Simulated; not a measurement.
## Molecular dynamics, with input and output: AlH$_{2}$ClOF$_{2}$ (part 1 of 4)

System: AlH$_{2}$ClOF$_{2}$.
Method: RHF/def2-SVP.

It belongs to a series of runs on one base structure; here: dynamics from the highest image of the converged band. Figures and captions count atoms from 1; the log counts them from 0 in places.

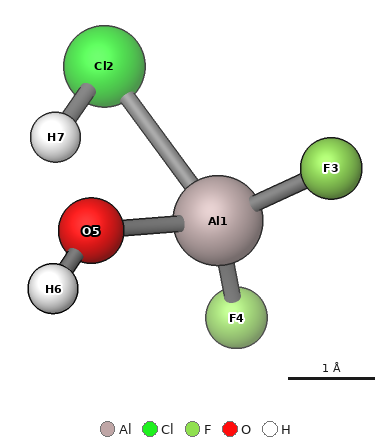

The input geometry (ball-and-stick view, seen at a tilt; atoms are numbered from 1 in the order of the input). Sticks mark near contacts. Bond lengths as drawn: Al–Cl 2.39 Å, Al–F 1.64 Å, Al–O 1.76 Å, Cl–H 1.43 Å and H–O 0.94 Å.

Input
```yaml
crystal:
  periodic: [false, false, false]
  atoms:
    - { symbol: Al, position_ang: [0.008055, -0.319372, -0.074803] }
    - { symbol: Cl, position_ang: [0.063757, 0.005061, 2.297294] }
    - { symbol: F, position_ang: [1.423829, 0.197501, -0.725213] }
    - { symbol: F, position_ang: [-1.396286, 0.269445, -0.691769] }
    - { symbol: O, position_ang: [-0.04438, -1.958519, 0.556137] }
    - { symbol: H, position_ang: [-0.339181, -2.797989, 0.240547] }
    - { symbol: H, position_ang: [-0.026191, -1.334529, 1.812108] }
basis:
  gaussian: { orbitals: def2-SVP }
hamiltonian:
  xc: hf
md:
  timestep: 0.5
  n_steps: 200
  ensemble: nve
  temperature: 100.0
  initial_velocities: maxwell_boltzmann
  seed: 9624
```

Run as:
```bash
dft run input.yaml --threads 1 --pin off --max-ram 2048MiB --backend cpu --events-out ev --progress --plain --runs-dir out
```

What the program printed
```
Engine: dft, aarch64-unknown-linux-gnu
Functional definition: HF
  exchange = exact_x
  correlation = 0
860 factors; integrals over basis functions are off by at most 3.1e-4 eV
mean field evaluation 1: about -26557.1353 eV, gradient 4.6e1 eV
mean field evaluation 2: about -26557.1749 eV, gradient 4.6e1 eV
mean field evaluation 4: about -26560.8879 eV, gradient 2.0e0 eV
mean field evaluation 8: about -26560.9128 eV, gradient 1.7e-1 eV
mean field -26560.91290657 eV, -976.0955456832 hartree, gradient 3.8e-5 eV, S^2 0.000000; 0 other end points of the search recorded, 0 dependent functions left out
the calculation of the forces begins
reference -26560.91290657 eV, -976.0955456832 hartree; 29, 29 occupied and 59, 59 virtual orbitals, 860 factors
md step     0: t =     0.00 fs  T =   100.0 K  F+E_penalty+E_count = -26560.91290657 eV  E_kin = 0.064630 eV  conserved = -26560.84827657 eV  (35 SCF iters)
these checks for a lower state are left out or cut short: starts, cluster_reference, orbital_swaps, neighbouring_geometries, increment
860 factors; integrals over basis functions are off by at most 3.1e-4 eV
mean field evaluation 16: about -26560.9105 eV, gradient 4.4e-4 eV
mean field -26560.91051382 eV, -976.0954577511 hartree, gradient 6.7e-5 eV, S^2 0.000000; 0 other end points of the search recorded, 0 dependent functions left out
the calculation of the forces begins
reference -26560.91051382 eV, -976.0954577511 hartree; 29, 29 occupied and 59, 59 virtual orbitals, 860 factors
md step     1: t =     0.50 fs  T =    96.4 K  F+E_penalty+E_count = -26560.91051382 eV  E_kin = 0.062314 eV  conserved = -26560.84819972 eV  (33 SCF iters)
[... from here on the SCF iterations and repeated set-up lines of each step are left out, up to the last step ...]
md step     2: t =     1.00 fs  T =    87.9 K  F+E_penalty+E_count = -26560.90478713 eV  E_kin = 0.056831 eV  conserved = -26560.84795602 eV  (33 SCF iters)
md step     3: t =     1.50 fs  T =    80.2 K  F+E_penalty+E_count = -26560.89951940 eV  E_kin = 0.051817 eV  conserved = -26560.84770218 eV  (33 SCF iters)
md step     4: t =     2.00 fs  T =    78.8 K  F+E_penalty+E_count = -26560.89858415 eV  E_kin = 0.050957 eV  conserved = -26560.84762703 eV  (33 SCF iters)
md step     5: t =     2.50 fs  T =    85.6 K  F+E_penalty+E_count = -26560.90312262 eV  E_kin = 0.055333 eV  conserved = -26560.84778933 eV  (33 SCF iters)
md step     6: t =     3.00 fs  T =    96.9 K  F+E_penalty+E_count = -26560.91068336 eV  E_kin = 0.062622 eV  conserved = -26560.84806178 eV  (33 SCF iters)
md step     7: t =     3.50 fs  T =   106.5 K  F+E_penalty+E_count = -26560.91710060 eV  E_kin = 0.068851 eV  conserved = -26560.84824918 eV  (33 SCF iters)
md step     8: t =     4.00 fs  T =   110.1 K  F+E_penalty+E_count = -26560.91942734 eV  E_kin = 0.071183 eV  conserved = -26560.84824429 eV  (33 SCF iters)
md step     9: t =     4.50 fs  T =   107.6 K  F+E_penalty+E_count = -26560.91762865 eV  E_kin = 0.069552 eV  conserved = -26560.84807699 eV  (33 SCF iters)
md step    10: t =     5.00 fs  T =   102.7 K  F+E_penalty+E_count = -26560.91421178 eV  E_kin = 0.066353 eV  conserved = -26560.84785921 eV  (33 SCF iters)
md step    11: t =     5.50 fs  T =   100.3 K  F+E_penalty+E_count = -26560.91253753 eV  E_kin = 0.064831 eV  conserved = -26560.84770697 eV  (33 SCF iters)
md step    12: t =     6.00 fs  T =   104.1 K  F+E_penalty+E_count = -26560.91499423 eV  E_kin = 0.067302 eV  conserved = -26560.84769216 eV  (33 SCF iters)
md step    13: t =     6.50 fs  T =   114.5 K  F+E_penalty+E_count = -26560.92184088 eV  E_kin = 0.074017 eV  conserved = -26560.84782378 eV  (33 SCF iters)
md step    14: t =     7.00 fs  T =   128.4 K  F+E_penalty+E_count = -26560.93106141 eV  E_kin = 0.083016 eV  conserved = -26560.84804564 eV  (33 SCF iters)
md step    15: t =     7.50 fs  T =   140.8 K  F+E_penalty+E_count = -26560.93927361 eV  E_kin = 0.091025 eV  conserved = -26560.84824811 eV  (33 SCF iters)
md step    16: t =     8.00 fs  T =   147.2 K  F+E_penalty+E_count = -26560.94346544 eV  E_kin = 0.095158 eV  conserved = -26560.84830754 eV  (33 SCF iters)
md step    17: t =     8.50 fs  T =   146.6 K  F+E_penalty+E_count = -26560.94288482 eV  E_kin = 0.094724 eV  conserved = -26560.84816059 eV  (33 SCF iters)
md step    18: t =     9.00 fs  T =   142.4 K  F+E_penalty+E_count = -26560.93992227 eV  E_kin = 0.092044 eV  conserved = -26560.84787853 eV  (33 SCF iters)
md step    19: t =     9.50 fs  T =   141.3 K  F+E_penalty+E_count = -26560.93894490 eV  E_kin = 0.091292 eV  conserved = -26560.84765257 eV  (33 SCF iters)
md step    20: t =    10.00 fs  T =   148.1 K  F+E_penalty+E_count = -26560.94339721 eV  E_kin = 0.095744 eV  conserved = -26560.84765352 eV  (33 SCF iters)
md step    21: t =    10.50 fs  T =   163.1 K  F+E_penalty+E_count = -26560.95327482 eV  E_kin = 0.105397 eV  conserved = -26560.84787806 eV  (54 SCF iters)
md step    22: t =    11.00 fs  T =   181.1 K  F+E_penalty+E_count = -26560.96517394 eV  E_kin = 0.117020 eV  conserved = -26560.84815381 eV  (33 SCF iters)
md step    23: t =    11.50 fs  T =   195.8 K  F+E_penalty+E_count = -26560.97484523 eV  E_kin = 0.126549 eV  conserved = -26560.84829594 eV  (33 SCF iters)
md step    24: t =    12.00 fs  T =   203.9 K  F+E_penalty+E_count = -26560.98000082 eV  E_kin = 0.131759 eV  conserved = -26560.84824157 eV  (33 SCF iters)
md step    25: t =    12.50 fs  T =   206.3 K  F+E_penalty+E_count = -26560.98135868 eV  E_kin = 0.133303 eV  conserved = -26560.84805605 eV  (32 SCF iters)
md step    26: t =    13.00 fs  T =   207.1 K  F+E_penalty+E_count = -26560.98171924 eV  E_kin = 0.133860 eV  conserved = -26560.84785883 eV  (33 SCF iters)
md step    27: t =    13.50 fs  T =   211.0 K  F+E_penalty+E_count = -26560.98413207 eV  E_kin = 0.136380 eV  conserved = -26560.84775218 eV  (33 SCF iters)
md step    28: t =    14.00 fs  T =   220.5 K  F+E_penalty+E_count = -26560.99026905 eV  E_kin = 0.142484 eV  conserved = -26560.84778523 eV  (33 SCF iters)
md step    29: t =    14.50 fs  T =   234.7 K  F+E_penalty+E_count = -26560.99962540 eV  E_kin = 0.151682 eV  conserved = -26560.84794373 eV  (33 SCF iters)
md step    30: t =    15.00 fs  T =   250.0 K  F+E_penalty+E_count = -26561.00974988 eV  E_kin = 0.161597 eV  conserved = -26560.84815294 eV  (33 SCF iters)
md step    31: t =    15.50 fs  T =   261.7 K  F+E_penalty+E_count = -26561.01744950 eV  E_kin = 0.169153 eV  conserved = -26560.84829674 eV  (33 SCF iters)
md step    32: t =    16.00 fs  T =   266.7 K  F+E_penalty+E_count = -26561.02060811 eV  E_kin = 0.172338 eV  conserved = -26560.84826972 eV  (33 SCF iters)
md step    33: t =    16.50 fs  T =   265.7 K  F+E_penalty+E_count = -26561.01976679 eV  E_kin = 0.171710 eV  conserved = -26560.84805665 eV  (33 SCF iters)
md step    34: t =    17.00 fs  T =   263.8 K  F+E_penalty+E_count = -26561.01826470 eV  E_kin = 0.170482 eV  conserved = -26560.84778261 eV  (33 SCF iters)
md step    35: t =    17.50 fs  T =   267.1 K  F+E_penalty+E_count = -26561.02028349 eV  E_kin = 0.172634 eV  conserved = -26560.84764943 eV  (33 SCF iters)
md step    36: t =    18.00 fs  T =   278.6 K  F+E_penalty+E_count = -26561.02782751 eV  E_kin = 0.180058 eV  conserved = -26560.84776995 eV  (33 SCF iters)
md step    37: t =    18.50 fs  T =   295.5 K  F+E_penalty+E_count = -26561.03906584 eV  E_kin = 0.191006 eV  conserved = -26560.84806019 eV  (33 SCF iters)
md step    38: t =    19.00 fs  T =   311.4 K  F+E_penalty+E_count = -26561.04957303 eV  E_kin = 0.201258 eV  conserved = -26560.84831507 eV  (33 SCF iters)
md step    39: t =    19.50 fs  T =   320.3 K  F+E_penalty+E_count = -26561.05538859 eV  E_kin = 0.207009 eV  conserved = -26560.84837973 eV  (33 SCF iters)
md step    40: t =    20.00 fs  T =   320.5 K  F+E_penalty+E_count = -26561.05540621 eV  E_kin = 0.207164 eV  conserved = -26560.84824198 eV  (33 SCF iters)
md step    41: t =    20.50 fs  T =   315.1 K  F+E_penalty+E_count = -26561.05165034 eV  E_kin = 0.203650 eV  conserved = -26560.84800055 eV  (33 SCF iters)
md step    42: t =    21.00 fs  T =   309.5 K  F+E_penalty+E_count = -26561.04781070 eV  E_kin = 0.200026 eV  conserved = -26560.84778464 eV  (33 SCF iters)
md step    43: t =    21.50 fs  T =   308.7 K  F+E_penalty+E_count = -26561.04722940 eV  E_kin = 0.199537 eV  conserved = -26560.84769253 eV  (33 SCF iters)
md step    44: t =    22.00 fs  T =   315.0 K  F+E_penalty+E_count = -26561.05133363 eV  E_kin = 0.203571 eV  conserved = -26560.84776235 eV  (33 SCF iters)
md step    45: t =    22.50 fs  T =   326.6 K  F+E_penalty+E_count = -26561.05902700 eV  E_kin = 0.211064 eV  conserved = -26560.84796254 eV  (33 SCF iters)
md step    46: t =    23.00 fs  T =   338.9 K  F+E_penalty+E_count = -26561.06720949 eV  E_kin = 0.219013 eV  conserved = -26560.84819661 eV  (33 SCF iters)
md step    47: t =    23.50 fs  T =   346.6 K  F+E_penalty+E_count = -26561.07232017 eV  E_kin = 0.223987 eV  conserved = -26560.84833327 eV  (33 SCF iters)
md step    48: t =    24.00 fs  T =   346.7 K  F+E_penalty+E_count = -26561.07236947 eV  E_kin = 0.224095 eV  conserved = -26560.84827493 eV  (33 SCF iters)
md step    49: t =    24.50 fs  T =   340.9 K  F+E_penalty+E_count = -26561.06837283 eV  E_kin = 0.220331 eV  conserved = -26560.84804157 eV  (33 SCF iters)
md step    50: t =    25.00 fs  T =   334.5 K  F+E_penalty+E_count = -26561.06395943 eV  E_kin = 0.216168 eV  conserved = -26560.84779185 eV  (33 SCF iters)
md step    51: t =    25.50 fs  T =   333.0 K  F+E_penalty+E_count = -26561.06294337 eV  E_kin = 0.215228 eV  conserved = -26560.84771534 eV  (33 SCF iters)
md step    52: t =    26.00 fs  T =   338.3 K  F+E_penalty+E_count = -26561.06650588 eV  E_kin = 0.218640 eV  conserved = -26560.84786594 eV  (33 SCF iters)
md step    53: t =    26.50 fs  T =   347.0 K  F+E_penalty+E_count = -26561.07239786 eV  E_kin = 0.224285 eV  conserved = -26560.84811318 eV  (32 SCF iters)
md step    54: t =    27.00 fs  T =   353.7 K  F+E_penalty+E_count = -26561.07685453 eV  E_kin = 0.228586 eV  conserved = -26560.84826824 eV  (55 SCF iters)
md step    55: t =    27.50 fs  T =   354.6 K  F+E_penalty+E_count = -26561.07742950 eV  E_kin = 0.229192 eV  conserved = -26560.84823718 eV  (33 SCF iters)
md step    56: t =    28.00 fs  T =   350.3 K  F+E_penalty+E_count = -26561.07448393 eV  E_kin = 0.226422 eV  conserved = -26560.84806153 eV  (33 SCF iters)
md step    57: t =    28.50 fs  T =   344.7 K  F+E_penalty+E_count = -26561.07063668 eV  E_kin = 0.222780 eV  conserved = -26560.84785663 eV  (33 SCF iters)
md step    58: t =    29.00 fs  T =   342.4 K  F+E_penalty+E_count = -26561.06902000 eV  E_kin = 0.221287 eV  conserved = -26560.84773342 eV  (33 SCF iters)
md step    59: t =    29.50 fs  T =   346.3 K  F+E_penalty+E_count = -26561.07153422 eV  E_kin = 0.223782 eV  conserved = -26560.84775249 eV  (33 SCF iters)
md step    60: t =    30.00 fs  T =   355.8 K  F+E_penalty+E_count = -26561.07786806 eV  E_kin = 0.229959 eV  conserved = -26560.84790953 eV  (33 SCF iters)
md step    61: t =    30.50 fs  T =   367.4 K  F+E_penalty+E_count = -26561.08556572 eV  E_kin = 0.237429 eV  conserved = -26560.84813686 eV  (33 SCF iters)
md step    62: t =    31.00 fs  T =   375.7 K  F+E_penalty+E_count = -26561.09111900 eV  E_kin = 0.242799 eV  conserved = -26560.84831962 eV  (33 SCF iters)
md step    63: t =    31.50 fs  T =   376.7 K  F+E_penalty+E_count = -26561.09178281 eV  E_kin = 0.243443 eV  conserved = -26560.84833960 eV  (32 SCF iters)
md step    64: t =    32.00 fs  T =   370.1 K  F+E_penalty+E_count = -26561.08737428 eV  E_kin = 0.239223 eV  conserved = -26560.84815119 eV  (33 SCF iters)
md step    65: t =    32.50 fs  T =   360.6 K  F+E_penalty+E_count = -26561.08088509 eV  E_kin = 0.233038 eV  conserved = -26560.84784743 eV  (32 SCF iters)
md step    66: t =    33.00 fs  T =   354.9 K  F+E_penalty+E_count = -26561.07698523 eV  E_kin = 0.229353 eV  conserved = -26560.84763177 eV  (32 SCF iters)
md step    67: t =    33.50 fs  T =   357.8 K  F+E_penalty+E_count = -26561.07894529 eV  E_kin = 0.231278 eV  conserved = -26560.84766709 eV  (33 SCF iters)
md step    68: t =    34.00 fs  T =   368.7 K  F+E_penalty+E_count = -26561.08622658 eV  E_kin = 0.238298 eV  conserved = -26560.84792888 eV  (33 SCF iters)
md step    69: t =    34.50 fs  T =   381.6 K  F+E_penalty+E_count = -26561.09484405 eV  E_kin = 0.246617 eV  conserved = -26560.84822679 eV  (32 SCF iters)
md step    70: t =    35.00 fs  T =   389.6 K  F+E_penalty+E_count = -26561.10019405 eV  E_kin = 0.251824 eV  conserved = -26560.84837002 eV  (33 SCF iters)
md step    71: t =    35.50 fs  T =   389.4 K  F+E_penalty+E_count = -26561.09996209 eV  E_kin = 0.251664 eV  conserved = -26560.84829842 eV  (33 SCF iters)
md step    72: t =    36.00 fs  T =   382.2 K  F+E_penalty+E_count = -26561.09512873 eV  E_kin = 0.247045 eV  conserved = -26560.84808364 eV  (33 SCF iters)
md step    73: t =    36.50 fs  T =   373.0 K  F+E_penalty+E_count = -26561.08894565 eV  E_kin = 0.241093 eV  conserved = -26560.84785305 eV  (33 SCF iters)
md step    74: t =    37.00 fs  T =   367.1 K  F+E_penalty+E_count = -26561.08497590 eV  E_kin = 0.237258 eV  conserved = -26560.84771756 eV  (33 SCF iters)
md step    75: t =    37.50 fs  T =   367.6 K  F+E_penalty+E_count = -26561.08533195 eV  E_kin = 0.237598 eV  conserved = -26560.84773378 eV  (33 SCF iters)
md step    76: t =    38.00 fs  T =   374.2 K  F+E_penalty+E_count = -26561.08976286 eV  E_kin = 0.241872 eV  conserved = -26560.84789101 eV  (33 SCF iters)
md step    77: t =    38.50 fs  T =   383.3 K  F+E_penalty+E_count = -26561.09583177 eV  E_kin = 0.247719 eV  conserved = -26560.84811254 eV  (33 SCF iters)
md step    78: t =    39.00 fs  T =   389.7 K  F+E_penalty+E_count = -26561.10015060 eV  E_kin = 0.251874 eV  conserved = -26560.84827636 eV  (33 SCF iters)
md step    79: t =    39.50 fs  T =   389.9 K  F+E_penalty+E_count = -26561.10028819 eV  E_kin = 0.252017 eV  conserved = -26560.84827132 eV  (33 SCF iters)
md step    80: t =    40.00 fs  T =   384.3 K  F+E_penalty+E_count = -26561.09643441 eV  E_kin = 0.248354 eV  conserved = -26560.84808088 eV  (33 SCF iters)
md step    81: t =    40.50 fs  T =   377.1 K  F+E_penalty+E_count = -26561.09156299 eV  E_kin = 0.243732 eV  conserved = -26560.84783116 eV  (33 SCF iters)
md step    82: t =    41.00 fs  T =   374.1 K  F+E_penalty+E_count = -26561.08947425 eV  E_kin = 0.241757 eV  conserved = -26560.84771768 eV  (33 SCF iters)
md step    83: t =    41.50 fs  T =   377.6 K  F+E_penalty+E_count = -26561.09187896 eV  E_kin = 0.244042 eV  conserved = -26560.84783705 eV  (33 SCF iters)
md step    84: t =    42.00 fs  T =   385.1 K  F+E_penalty+E_count = -26561.09698351 eV  E_kin = 0.248892 eV  conserved = -26560.84809175 eV  (33 SCF iters)
md step    85: t =    42.50 fs  T =   390.9 K  F+E_penalty+E_count = -26561.10092398 eV  E_kin = 0.252641 eV  conserved = -26560.84828310 eV  (33 SCF iters)
md step    86: t =    43.00 fs  T =   390.6 K  F+E_penalty+E_count = -26561.10072440 eV  E_kin = 0.252441 eV  conserved = -26560.84828310 eV  (33 SCF iters)
md step    87: t =    43.50 fs  T =   384.0 K  F+E_penalty+E_count = -26561.09628045 eV  E_kin = 0.248170 eV  conserved = -26560.84811028 eV  (33 SCF iters)
md step    88: t =    44.00 fs  T =   374.9 K  F+E_penalty+E_count = -26561.09016609 eV  E_kin = 0.242285 eV  conserved = -26560.84788085 eV  (54 SCF iters)
md step    89: t =    44.50 fs  T =   368.5 K  F+E_penalty+E_count = -26561.08589444 eV  E_kin = 0.238174 eV  conserved = -26560.84772084 eV  (33 SCF iters)
md step    90: t =    45.00 fs  T =   368.6 K  F+E_penalty+E_count = -26561.08594635 eV  E_kin = 0.238238 eV  conserved = -26560.84770785 eV  (34 SCF iters)
md step    91: t =    45.50 fs  T =   375.5 K  F+E_penalty+E_count = -26561.09052135 eV  E_kin = 0.242671 eV  conserved = -26560.84785026 eV  (34 SCF iters)
md step    92: t =    46.00 fs  T =   385.7 K  F+E_penalty+E_count = -26561.09739275 eV  E_kin = 0.249305 eV  conserved = -26560.84808815 eV  (33 SCF iters)
md step    93: t =    46.50 fs  T =   393.9 K  F+E_penalty+E_count = -26561.10287408 eV  E_kin = 0.254567 eV  conserved = -26560.84830716 eV  (32 SCF iters)
md step    94: t =    47.00 fs  T =   395.0 K  F+E_penalty+E_count = -26561.10363929 eV  E_kin = 0.255262 eV  conserved = -26560.84837709 eV  (33 SCF iters)
md step    95: t =    47.50 fs  T =   387.6 K  F+E_penalty+E_count = -26561.09872872 eV  E_kin = 0.250503 eV  conserved = -26560.84822615 eV  (33 SCF iters)
md step    96: t =    48.00 fs  T =   375.4 K  F+E_penalty+E_count = -26561.09056950 eV  E_kin = 0.242649 eV  conserved = -26560.84792051 eV  (33 SCF iters)
md step    97: t =    48.50 fs  T =   365.5 K  F+E_penalty+E_count = -26561.08387480 eV  E_kin = 0.236214 eV  conserved = -26560.84766037 eV  (33 SCF iters)
md step    98: t =    49.00 fs  T =   363.5 K  F+E_penalty+E_count = -26561.08260957 eV  E_kin = 0.234959 eV  conserved = -26560.84765088 eV  (33 SCF iters)
md step    99: t =    49.50 fs  T =   370.1 K  F+E_penalty+E_count = -26561.08708295 eV  E_kin = 0.239202 eV  conserved = -26560.84788086 eV  (33 SCF iters)
md step   100: t =    50.00 fs  T =   380.1 K  F+E_penalty+E_count = -26561.09382134 eV  E_kin = 0.245636 eV  conserved = -26560.84818548 eV  (33 SCF iters)
md step   101: t =    50.50 fs  T =   386.5 K  F+E_penalty+E_count = -26561.09813936 eV  E_kin = 0.249780 eV  conserved = -26560.84835896 eV  (33 SCF iters)
md step   102: t =    51.00 fs  T =   385.2 K  F+E_penalty+E_count = -26561.09726914 eV  E_kin = 0.248949 eV  conserved = -26560.84831965 eV  (33 SCF iters)
md step   103: t =    51.50 fs  T =   376.9 K  F+E_penalty+E_count = -26561.09169178 eV  E_kin = 0.243565 eV  conserved = -26560.84812704 eV  (33 SCF iters)
md step   104: t =    52.00 fs  T =   365.8 K  F+E_penalty+E_count = -26561.08431142 eV  E_kin = 0.236405 eV  conserved = -26560.84790604 eV  (33 SCF iters)
md step   105: t =    52.50 fs  T =   357.1 K  F+E_penalty+E_count = -26561.07854224 eV  E_kin = 0.230773 eV  conserved = -26560.84776965 eV  (33 SCF iters)
md step   106: t =    53.00 fs  T =   353.9 K  F+E_penalty+E_count = -26561.07651336 eV  E_kin = 0.228735 eV  conserved = -26560.84777831 eV  (33 SCF iters)
md step   107: t =    53.50 fs  T =   356.1 K  F+E_penalty+E_count = -26561.07808121 eV  E_kin = 0.230167 eV  conserved = -26560.84791435 eV  (32 SCF iters)
md step   108: t =    54.00 fs  T =   360.3 K  F+E_penalty+E_count = -26561.08098402 eV  E_kin = 0.232857 eV  conserved = -26560.84812714 eV  (33 SCF iters)
```

Cost: the run behind this (7 atoms in its input) needed 4.6 min of wall time on one thread of Arm Neoverse V1, with a peak memory of 0.16 GiB. The host was shared, so the time is rough. The program was a development build.
